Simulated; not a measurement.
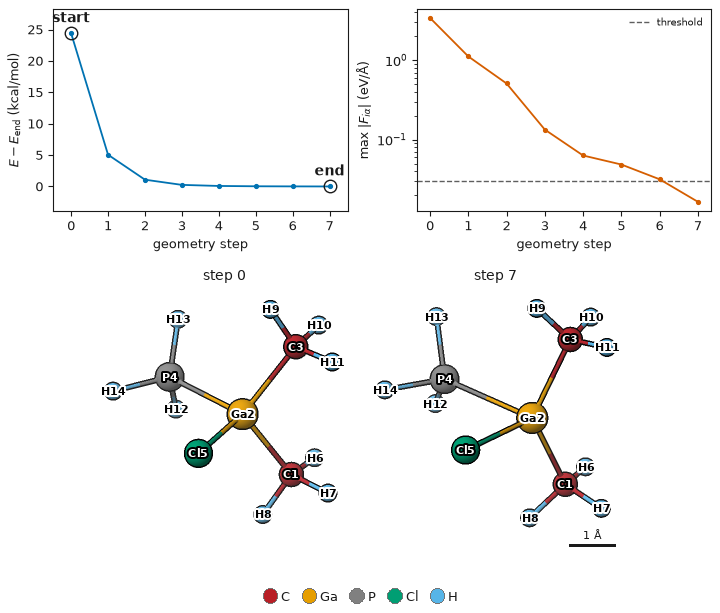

First and last geometry of a relaxation of C$_{2}$H$_{9}$ClGaP (coarse preliminary run), with the history of the run. A ball-and-stick model, seen at a tilt.

The start comes from a force field.

Level of theory: RKS PBE-D4/def2-SVP.

The input:
```yaml
crystal:
  periodic: [false, false, false]
  atoms:
    - {symbol: C, position_ang: [-1.629400, 0.873100, 0.339800]}
    - {symbol: Ga, position_ang: [0.065700, 0.314400, -0.429100]}
    - {symbol: C, position_ang: [1.507700, 0.810600, 0.814900]}
    - {symbol: P, position_ang: [0.109700, -1.944500, -0.709000]}
    - {symbol: Cl, position_ang: [0.407100, 1.285300, -2.391200]}
    - {symbol: H, position_ang: [-1.843800, 0.440300, 1.306200]}
    - {symbol: H, position_ang: [-1.634700, 2.020900, 0.468800]}
    - {symbol: H, position_ang: [-2.456700, 0.659500, -0.376000]}
    - {symbol: H, position_ang: [2.514800, 0.489800, 0.451700]}
    - {symbol: H, position_ang: [1.370400, 0.317000, 1.830700]}
    - {symbol: H, position_ang: [1.545900, 1.910100, 0.986600]}
    - {symbol: H, position_ang: [-1.192200, -2.448000, -0.269300]}
    - {symbol: H, position_ang: [1.011900, -2.506300, 0.051200]}
    - {symbol: H, position_ang: [0.210500, -2.251400, -2.046700]}
basis:
  gaussian: {orbitals: def2-SVP}
hamiltonian: {xc: pbe, dispersion: d4}
relax: {f_tol: 0.03, max_steps: 200}
```

Run as
```bash
dft run in.yaml --threads 4 --pin off --events-out ev --progress --plain --max-ram 11315MiB
```

What do the curves and the structures tell?

Answer. It converged. The energy falls by 24.4 kcal/mol in 7 geometry steps. Largest force component: 3.4 eV/Å at the start, 0.017 eV/Å at the end. Ga2 moves most after the best rigid fit: 0.46 Å. Largest moves by element: Ga 0.46 Å, H 0.38 Å, C 0.23 Å, Cl 0.14 Å, P 0.11 Å. Near-neighbour distances that change, for instance: Ga2–P4 2.277 → 2.664 Å, P4–H13 1.307 → 1.433 Å, P4–H14 1.376 → 1.429 Å, C1–H7 1.155 → 1.110 Å. Among the angles between lasting bonds that change: C1–Ga2–C3 108.5° → 128.6°, H13–P4–H14 114.8° → 97.6°, P4–Ga2–Cl5 108.8° → 92.1°. The run took 19 s on 4 threads of Arm Neoverse V2 (shared host).
